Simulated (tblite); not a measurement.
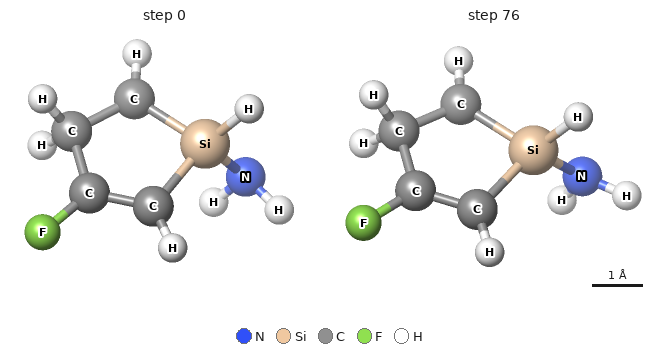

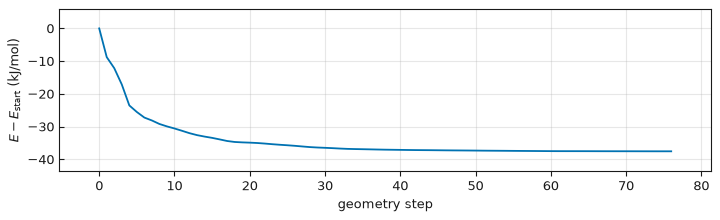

First and last geometry of a relaxation of C₄H₇FNSi (multiplicity 2), with the history of the run. A ball-and-stick model, seen at a tilt.

Theory: GFN2-xTB geometry optimisation, gas phase in tblite 0.8.0. 

### What do the curves and the structures tell?

It converged. After 76 geometry steps the energy has fallen by 37.5 kJ/mol. The largest move after the best rigid fit is that of an H atom, 0.50 Å. By element the largest moves are H 0.50 Å, F 0.27 Å, N 0.16 Å, Si 0.14 Å, C 0.14 Å. Near-neighbour distances that change, for instance: C–Si 1.837 → 1.888 Å, C–Si 1.808 → 1.855 Å, C–C 1.530 → 1.496 Å, N–Si 1.695 → 1.725 Å. Among the angles between lasting bonds that change: N–Si–C 110.0° → 120.7°, Si–N–H 109.1° → 119.5°, Si–N–H 110.3° → 119.0°. The run took 0.45 s on 1 thread of Arm Neoverse V1, on a shared host.

| step | E − E(0), kJ/mol |
| --- | --- |
| 0 | 0.00 |
| 1 | -8.77 |
| 2 | -12.15 |
| 3 | -17.12 |
| 4 | -23.53 |
| 5 | -25.54 |
| 6 | -27.24 |
| 7 | -28.12 |
| 8 | -29.19 |
| 9 | -29.94 |
| 10 | -30.57 |
| 13 | -32.60 |
| 17 | -34.40 |
| 20 | -34.90 |
| 24 | -35.55 |
| 27 | -36.07 |
| 31 | -36.58 |
| 34 | -36.86 |
| 38 | -37.04 |
| 41 | -37.14 |
| 45 | -37.23 |
| 48 | -37.28 |
| 52 | -37.36 |
| 55 | -37.41 |
| 59 | -37.47 |
| 62 | -37.50 |
| 66 | -37.52 |
| 69 | -37.53 |
| 73 | -37.54 |
| 76 | -37.55 |
